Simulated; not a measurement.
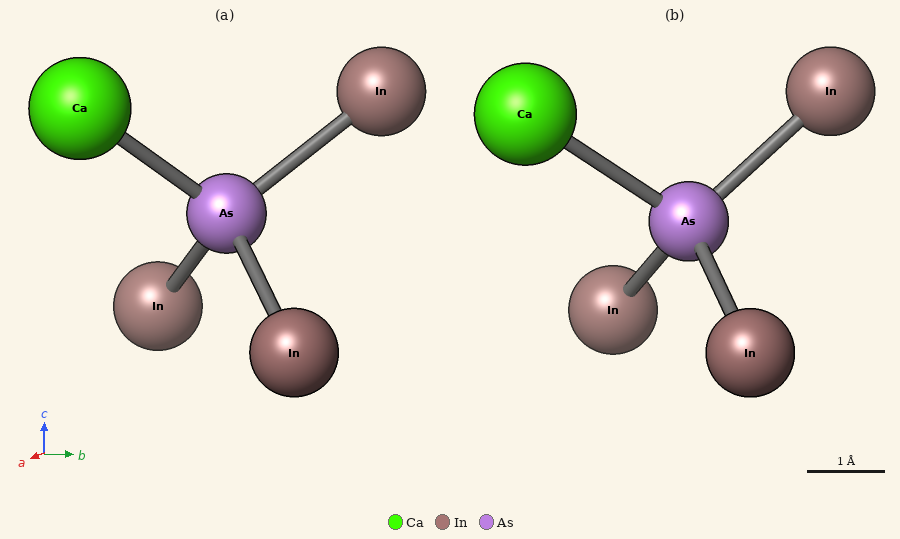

The structure of a defect cell of composition Ca2In30As32 before (left) and after (right) a relaxation, at one scale.

A ball-and-stick model of the atoms within 4.2 Å of the atom that moves most (axes of the cell of the calculation (origin shifted)), seen slightly off an axis.

Method: DFT, PBEsol, PAW, plane waves. Settings: plane-wave cutoff 420 eV; k-point mesh 1 × 1 × 1; mesh shifted by (0.25, 0.25, 0.25); no spin polarisation; atoms relaxed in a fixed cell; force threshold 0.03 eV/Å; at most 80 steps.

### What changed between the two?

Over 4 geometry steps the energy falls by 1.123 eV per cell of the calculation. Largest force component: 1 eV/Å at the start, 0.017 eV/Å at the end. An As atom moves most: 0.21 Å along [−1 1 −1]. Largest moves by element: As 0.21 Å, Ca 0.13 Å, In 0.09 Å. The cell doesn't change. Some distances before and after: As–Ca 2.598 → 2.781 Å, As–In 2.667 → 2.600 Å, As–In 2.631 → 2.596 Å. Among the angles between lasting bonds that change: Ca–As–In 109.3° → 104.2°, In–As–In 108.4° → 112.1°, Ca–As–In 110.7° → 108.1°.

The PBEsol relaxation behind this (64 atoms in its input) needed 6.1 s on one NVIDIA GB200 GPU, with 8 threads of Arm Neoverse V2. Command: `dft run in.yaml --threads 8 --pin off --max-ram 118750MiB --runs-dir r --events-out ev --progress --plain --backend cuda --devices 0, --max-vram 170GiB`. The host was shared, so the time is rough. The program was a development build.
